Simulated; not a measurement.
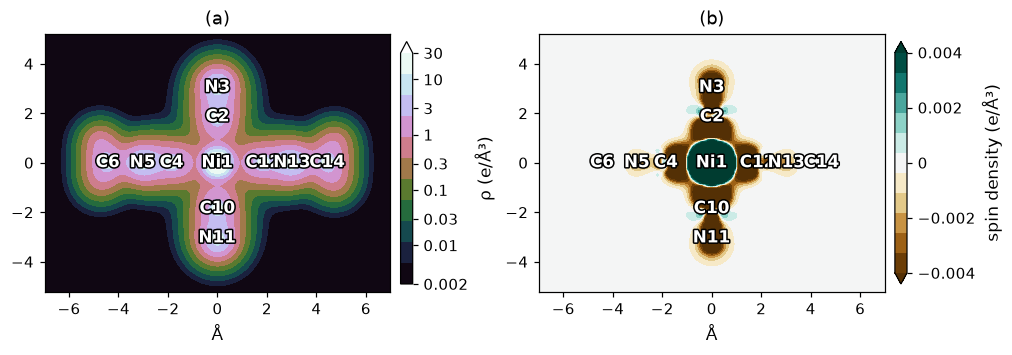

C₆H₆N₄Ni (charge +1, doublet). (a) total electron density; (b) spin density on the plane of atoms C2, Ni1 and C4.

Geometry: PBE-D4/def2-SVP.

Computed with UKS PBE0-D4/def2-TZVP.

The calculation's input:

```
crystal:
  periodic: [false, false, false]
  atoms:
    - {symbol: Ni, position_ang: [-0.002749, 0.000057, -0.002363]}
    - {symbol: C, position_ang: [1.850900, 0.002631, -0.017191]}
    - {symbol: N, position_ang: [3.039408, 0.003269, -0.029117]}
    - {symbol: C, position_ang: [-0.004904, 1.856603, -0.001635]}
    - {symbol: N, position_ang: [-0.006032, 3.023297, -0.000576]}
    - {symbol: C, position_ang: [-0.004630, 4.437288, -0.001903]}
    - {symbol: H, position_ang: [-0.098206, 4.801562, 1.040944]}
    - {symbol: H, position_ang: [-0.862531, 4.805234, -0.599055]}
    - {symbol: H, position_ang: [0.945138, 4.804508, -0.438724]}
    - {symbol: C, position_ang: [-1.856306, -0.002694, 0.015641]}
    - {symbol: N, position_ang: [-3.044878, -0.004135, 0.022014]}
    - {symbol: C, position_ang: [0.000705, -1.856474, -0.001476]}
    - {symbol: N, position_ang: [0.003288, -3.023165, 0.000335]}
    - {symbol: C, position_ang: [0.009371, -4.437135, 0.004918]}
    - {symbol: H, position_ang: [-0.047990, -4.803951, -1.039660]}
    - {symbol: H, position_ang: [-0.866285, -4.807044, 0.574384]}
    - {symbol: H, position_ang: [0.945693, -4.799861, 0.473448]}
basis:
  gaussian: {orbitals: def2-TZVP, initial_orbitals: start.molden}
total_charge: 1
magnetization: {spin_polarized: true, initial_magnetization: 1}
hamiltonian: {xc: pbe0, dispersion: d4}
scf: {omitted_lower_state_checks: [starts]}
output: {orbitals: {seedname: orbitals}}
```

Launched as:

```sh
dft run in.yaml --threads 2 --pin off --events-out ev --progress --plain --max-ram 22528MiB --backend cuda --devices 0, --max-vram 18GiB
```

Q: What does the map show?

A: Atoms in the plane: Ni, C and N. C–N (1.17 Å): ρ is about 3.4 e/Å³ halfway. C–Ni (1.85 Å): ρ at the midpoint is about 0.92 e/Å³. The unpaired spin (1 electron) lies mostly on Ni1 (about 1.1), in electrons by Hirshfeld's partition.

Cost: the PBE0-D4/def2-TZVP single point behind this (17 atoms in its input) took 12 s on one NVIDIA H100 GPU, with 2 threads of AMD EPYC 7R13. The host and GPU were shared, so the time is rough. The program was a development build.
